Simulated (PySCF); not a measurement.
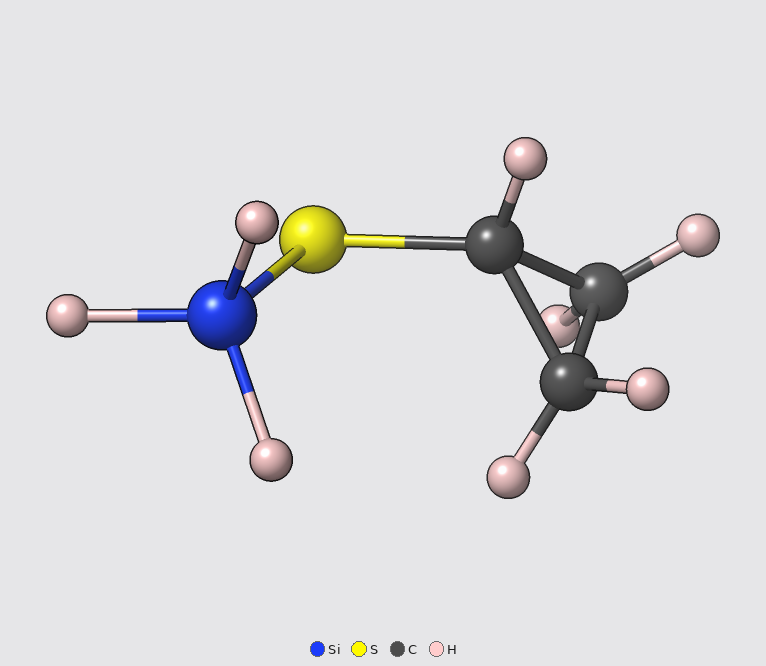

The picture shows a molecular structure as a ball-and-stick model.

The geometry was computed by an optimisation with PBE0-D3(BJ)/def2-SVP. No frequency run is at hand to confirm it as a minimum.

### Count the atoms of each element.

C₃H₈SSi, 13 atoms: 3 carbon, 8 hydrogen, 1 sulfur and 1 silicon.

### Name functional groups in it.

Among them: Si–H bond.

Timing: the PBE0-D3(BJ)/def2-SVP geometry optimisation behind this (13 atoms in its input) needed 30 s of wall time on one thread of Arm Neoverse V1, with a peak memory of 0.51 GiB. The host was shared, so the time is rough.
